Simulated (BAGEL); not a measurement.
**A workflow on CH2BCl2F (SMILES FB(Cl)CCl)**

We compute a single-point energy (HF/6-31G*), then a single-point energy (NEVPT2(2,2)/6-31G*) of CH2BCl2F. 

The calculation is run with BAGEL 1.2.2.

1 further run of the same task is left out (set aside as unsound or not needed).

## Step 1: Starting point

The species is CH2BCl2F (7 atoms), meant as a singlet with charge 0. SMILES: `FB(Cl)CCl`. One bond was lengthened or shortened from a relaxed shape.

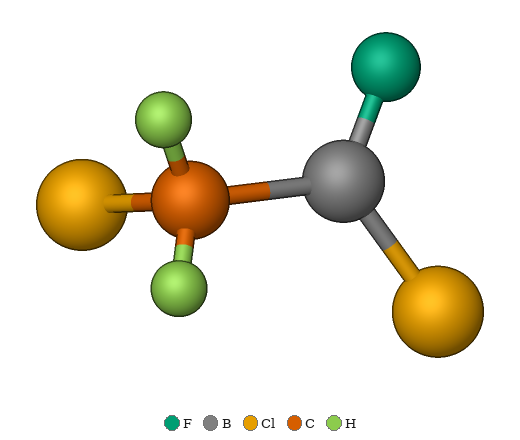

The structure, seen from a chosen angle (fluorine teal, boron grey, chlorine amber, carbon orange, hydrogen green).

## Step 2: A single-point energy at HF/6-31G(d) (density fitting with svp-jkfit, spherical functions) (run 1)

input.json reads:

```json
{ "bagel" : [

{
  "title" : "molecule",
  "basis" : "6-31gs.json",
  "df_basis" : "svp-jkfit",
  "angstrom" : "false",
  "geometry" : [
    { "atom" : "F", "xyz" : [  2.94068786, -1.83805912,  2.01330854 ] },
    { "atom" : "B", "xyz" : [  0.87238262, -1.79780796,  0.63645409 ] },
    { "atom" : "Cl", "xyz" : [ -0.26787813, -4.66414454, -0.54197912 ] },
    { "atom" : "C", "xyz" : [ -0.67406531,  1.16426027, -0.04006219 ] },
    { "atom" : "Cl", "xyz" : [  0.91595025,  2.27485231, -2.82211699 ] },
    { "atom" : "H", "xyz" : [ -0.39608660,  2.57815335,  1.43033370 ] },
    { "atom" : "H", "xyz" : [ -2.67018301,  0.99512978, -0.49756489 ] }
  ]
},
{
  "title" : "hf"
},
{
  "title" : "print",
  "file" : "orbitals.molden",
  "orbitals" : "true"
}

]}
```

The basis set 6-31G* is read from a file made from the Basis Set Exchange's data (not shown).

On the command line:

```console
$ BAGEL_NUM_THREADS=1 BAGEL input.json > input.out
```

Standard output:

```text
* using 1 threads per process

  ===============================================================
  ===============================================================

  *** Geometry ***

  { "atom" : "F", "xyz" : [      2.940688,     -1.838059,      2.013309 ] },
  { "atom" : "B", "xyz" : [      0.872383,     -1.797808,      0.636454 ] },
  { "atom" : "Cl", "xyz" : [     -0.267878,     -4.664145,     -0.541979 ] },
  { "atom" : "C", "xyz" : [     -0.674065,      1.164260,     -0.040062 ] },
  { "atom" : "Cl", "xyz" : [      0.915950,      2.274852,     -2.822117 ] },
  { "atom" : "H", "xyz" : [     -0.396087,      2.578153,      1.430334 ] },
  { "atom" : "H", "xyz" : [     -2.670183,      0.995130,     -0.497565 ] },

  Number of auxiliary basis functions:      519

  Since a DF basis is specified, we compute 2- and 3-index integrals:
    o Being stored without compression. Storage requirement is 0.028 GB

  Number of basis functions:       82
  Number of electrons      :       56

    * METHOD: MOLECULE                             0.26

  *** RHF ***

  === Nuclear Repulsion ===
   243.1779191033

      * DIIS with orbital gradients will be used.

  === RHF iteration (6-31gs.json) ===
      0      -1082.07383367          0.01513726           0.07
      1      -1082.16735217          0.00932408           0.07
      2      -1082.20394311          0.00128611           0.07
      3      -1082.20529501          0.00020227           0.07
      4      -1082.20534036          0.00006496           0.07
      5      -1082.20534494          0.00001730           0.07
      6      -1082.20534533          0.00000521           0.07
      7      -1082.20534537          0.00000153           0.07
      8      -1082.20534537          0.00000047           0.07
      9      -1082.20534537          0.00000022           0.07
     10      -1082.20534537          0.00000006           0.07
     11      -1082.20534537          0.00000002           0.07
     12      -1082.20534537          0.00000001           0.06
    * SCF iteration converged.

    * Permanent dipole moment:
           (    0.534631,    -0.112414,    -0.610087) a.u.

    * METHOD: HF                                   1.06

    * METHOD: PRINT                                0.01

  ===============================================================
```

It took 1.7 s on 1 thread of Intel Xeon 6975P-C (Granite Rapids), shared host; peak memory 0.15 GiB.

## Step 3: The energy at NEVPT2(2,2)/6-31G(d) (density fitting with svp-jkfit, spherical functions) (run 2)

nevpt2.json reads:

```json
{ "bagel": [

{
  "title": "molecule",
  "basis": "6-31gs.json",
  "df_basis": "svp-jkfit",
  "angstrom": "false",
  "geometry": [
    { "atom": "F", "xyz": [     2.94068786,    -1.83805912,     2.01330854 ] },
    { "atom": "B", "xyz": [     0.87238262,    -1.79780796,     0.63645409 ] },
    { "atom": "Cl", "xyz": [    -0.26787813,    -4.66414454,    -0.54197912 ] },
    { "atom": "C", "xyz": [    -0.67406531,     1.16426027,    -0.04006219 ] },
    { "atom": "Cl", "xyz": [     0.91595025,     2.27485231,    -2.82211699 ] },
    { "atom": "H", "xyz": [    -0.39608660,     2.57815335,     1.43033370 ] },
    { "atom": "H", "xyz": [    -2.67018301,     0.99512978,    -0.49756489 ] }
  ]
},

{
  "title": "hf"
},

{
  "title": "nevpt2",
  "nstate": 1,
  "nact": 2,
  "nclosed": 27,
  "active": [17, 35],
  "maxiter": 200,
  "natocc": "true",
  "ncore": 13
},

{
  "title": "print",
  "file": "orbitals.molden",
  "orbitals": "true"
}

]}
```

The basis set 6-31G* is read from a file made from the Basis Set Exchange's data (not shown).

On the command line:

```console
$ BAGEL_NUM_THREADS=1 BAGEL nevpt2.json > nevpt2.out
```

Standard output:

```text
* using 1 threads per process

  ===============================================================
  ===============================================================

  *** Geometry ***

  { "atom" : "F", "xyz" : [      2.940688,     -1.838059,      2.013309 ] },
  { "atom" : "B", "xyz" : [      0.872383,     -1.797808,      0.636454 ] },
  { "atom" : "Cl", "xyz" : [     -0.267878,     -4.664145,     -0.541979 ] },
  { "atom" : "C", "xyz" : [     -0.674065,      1.164260,     -0.040062 ] },
  { "atom" : "Cl", "xyz" : [      0.915950,      2.274852,     -2.822117 ] },
  { "atom" : "H", "xyz" : [     -0.396087,      2.578153,      1.430334 ] },
  { "atom" : "H", "xyz" : [     -2.670183,      0.995130,     -0.497565 ] },

  Number of auxiliary basis functions:      519

  Since a DF basis is specified, we compute 2- and 3-index integrals:
    o Being stored without compression. Storage requirement is 0.028 GB

  Number of basis functions:       82
  Number of electrons      :       56

    * METHOD: MOLECULE                             0.28

  *** RHF ***

  === Nuclear Repulsion ===
   243.1779191033

      * DIIS with orbital gradients will be used.

  === RHF iteration (6-31gs.json) ===
      0      -1082.07383367          0.01513726           0.07
      1      -1082.16735217          0.00932408           0.07
      2      -1082.20394311          0.00128611           0.07
      3      -1082.20529501          0.00020227           0.07
      4      -1082.20534036          0.00006496           0.07
      5      -1082.20534494          0.00001730           0.07
      6      -1082.20534533          0.00000521           0.07
      7      -1082.20534537          0.00000153           0.07
      8      -1082.20534537          0.00000047           0.07
      9      -1082.20534537          0.00000022           0.07
     10      -1082.20534537          0.00000006           0.07
     11      -1082.20534537          0.00000002           0.07
     12      -1082.20534537          0.00000001           0.07
    * SCF iteration converged.

    * Permanent dipole moment:
           (    0.534631,    -0.112414,    -0.610087) a.u.

    * METHOD: HF                                   1.05

    * freezing 13 orbitals
  ---------------------------
      CASSCF calculation
  ---------------------------

    ==== Active orbitals : =====
         Orbital 17
         Orbital 35
    ============================

    * nstate   :      1
    * nclosed  :     27
    * nact     :      2
    * nvirt    :     53
  === CASSCF iteration (6-31gs.json) ===

    * Using the second-order algorithm

      0  0     -1082.20541633     1.56e-05      0.02

      1  0     -1082.20569945     5.80e-05      0.25

      2  0     -1082.20902834     4.27e-04      0.33

      3  0     -1082.22079141     7.25e-04      0.47

      4  0     -1082.22337520     2.00e-04      0.48

      5  0     -1082.22343677     5.08e-05      0.50

      6  0     -1082.22343819     1.49e-05      0.36

      7  0     -1082.22343824     4.33e-06      0.40

      8  0     -1082.22343825     1.24e-06      0.40

      9  0     -1082.22343825     3.52e-07      0.40

     10  0     -1082.22343825     9.95e-08      0.34

     11  0     -1082.22343825     2.81e-08      0.36

     12  0     -1082.22343825     7.92e-09      0.28

    * Second-order optimization converged. *

     guess   0:   closed 1.                   open ..

  === FCI iteration ===

      0  0     -1082.20507239     7.86e-02      0.00
      1  0     -1082.22343710     4.84e-04      0.00
      2  0 *   -1082.22343825     9.18e-16      0.00

     * ci vector, state   0, <S^2> = 0.0000
       2.     0.9932398328
       .2    -0.1160802934

  === DF-NEVPT2 calculation ===

    * 3-index integral transformation done
    * assembly done

      NEVPT2 correlation energy:   -0.6053481648      0.12

          (+0)     -0.5339596034
          (+0)'    -0.0216199793
          (+1)     -0.0099714373
          (+1)'    -0.0000000000
          (+2)     -0.0002375528
          (-1)     -0.0327277466
          (-1)'     0.0000000000
          (-2)     -0.0068318454

      NEVPT2 total energy:       -1082.8287864131

    * METHOD: NEVPT2                               5.03

    * METHOD: PRINT                                0.01

  ===============================================================
```

It took 6.9 s on 1 thread of Intel Xeon 6975P-C (Granite Rapids), shared host; peak memory 0.15 GiB.

## Step 4: What came out

```
                               quantity           value
         run 1, HF/6-31G*: total energy  -1082.20535 Eh
        run 1, HF/6-31G*: dipole moment          2.08 D
          run 1, HF/6-31G*: HOMO energy       -11.53 eV
          run 1, HF/6-31G*: LUMO energy         2.92 eV
        run 1, HF/6-31G*: HOMO–LUMO gap        14.45 eV
run 2, NEVPT2(2,2)/6-31G*: total energy  -1082.82879 Eh
```
